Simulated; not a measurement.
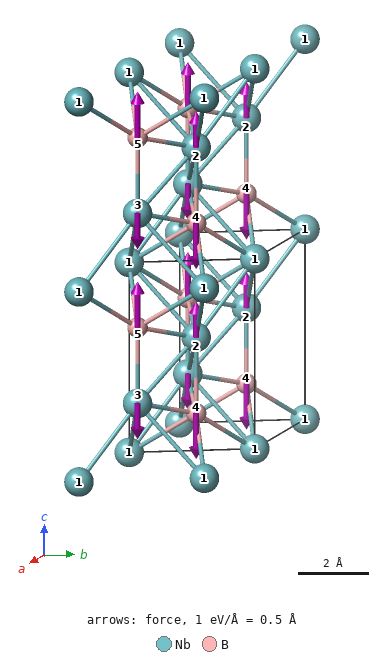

Starting geometry of crystalline Nb₃B₂ (built on the A-type sesquioxide_164 type) (coarse preliminary run) with the computed forces as purple arrows. The picture is a ball-and-stick view of the cell of the calculation, repeated 2 × 1 × 2 with one cell outlined, seen slightly off an axis.

Case: A-type sesquioxide type (P-3m1, No. 164).

The calculation used DFT PBE, scalar-relativistic, plane waves, PAW.

Input file:
```yaml
crystal:
  lattice:
    - [3.6152761299, 0.0, 0.0]
    - [-1.807638065, 3.1309209702, 0.0]
    - [0.0, 0.0, 5.6247824052]
  atoms:
    - { symbol: Nb, position: [0.0, 0.0, 0.0] }
    - { symbol: Nb, position: [0.3333333333, 0.6666666667, 0.645] }
    - { symbol: Nb, position: [0.6666666667, 0.3333333333, 0.355] }
    - { symbol: B, position: [0.3333333333, 0.6666666667, 0.245] }
    - { symbol: B, position: [0.6666666667, 0.3333333333, 0.755] }
basis:
  ecutwfc: 420
kpoints:
  mp_grid: { grid: [6, 6, 4] }
hamiltonian:
  xc: pbe
scf:
  occupations: { method: gaussian, width: 0.1 }
  lower_state_search: "off"
output:
  forces: true
  stress: true
  eigenvalues: true
relax:
  adjacent_minimum: "off"
  f_tol: 0.04
  max_steps: 70
  cell: { stress_tol: 0.4 }
```

Command:
```bash
dft run input.yaml --threads 1 --pin off --max-ram 2560MiB --backend cpu --events-out ev --progress --plain --runs-dir out
```

### Is this structure relaxed? If not, where do the atoms go?

It isn't relaxed: the largest force vector, on B atoms, is 2.72 eV/Å. The atoms end up moving mostly along the starting forces (cosine between the two patterns 0.92). The largest moves relative to the cell, 0.51 Å, are those of B4 and B5. B4 goes along −c. By element the largest moves are B 0.51 Å, Nb 0.13 Å. Cell: a = b 3.615 → 3.262 Å (−9.8 %), c 5.625 → 7.585 Å (+34.8 %). Volume +9.8 %. Near-neighbour distances that change, for instance: Nb2–B4 2.250 → 3.683 Å, Nb2–Nb3 2.649 → 3.105 Å, Nb1–Nb1 3.615 → 3.262 Å, Nb1–Nb2 2.889 → 3.176 Å. Bonds break: Nb2–B4 (2.25 → 3.68 Å), Nb3–B5 (2.25 → 3.68 Å). Bond angles that change, for instance: Nb3–B4–Nb3 112.3° → 93.4°, Nb1–B4–Nb3 163.1° → 177.3°, Nb1–B4–Nb3 75.9° → 88.4°. The space group stays P-3m1 (No. 164). Over 13 accepted moves (16 points after the start) the energy falls by 449 meV per atom. Largest force component: 2.7 eV/Å at the start, 0.0038 eV/Å at the end. The pressure goes from 28.23 to 0.00 GPa. The line search rejected the trial step at point 12 of the run. At 2 points the geometry stayed and the basis and grid were re-selected for the new cell (energy shift of 17.8 meV per atom at most each time). The run took 49 s on 1 thread of Arm Neoverse V1 (shared host), peak memory 0.35 GiB.
